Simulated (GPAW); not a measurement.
# Eigenchannels: one K atom in an Os chain

The transmission of one K atom in an Os chain is taken apart here into eigenchannels, independent ways through the junction (RPBE in GPAW, DZP basis). They are numbered by size at each energy, so that one number can stand for different waves at different energies. The atoms stand where they were built, without relaxation. Spin–orbit coupling is left out. Both spins are treated alike.

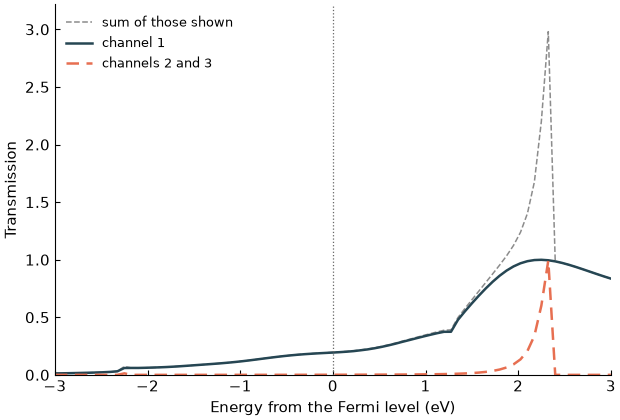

At the Fermi level channel 1, channel 2 and channel 3 pass 0.19, 0.00 and 0.00 of an electron wave for each spin; at low temperature practically all the current takes one of them. In this window channel 2 passes more than a tenth only between 2.02 and 2.33 eV. The leads are straight, evenly spaced chains, which a free chain of such atoms needn't be.

Unless a measurement is named, the values are calculated.

Cost of the run (GPAW, transmission, RPBE, LCAO, KOs14, 15 atoms, k-mesh 1×1×2, basis dzp, transverse mesh 1×1): 2.3 min of wall time on 2 threads of Arm Neoverse V2, shared host.
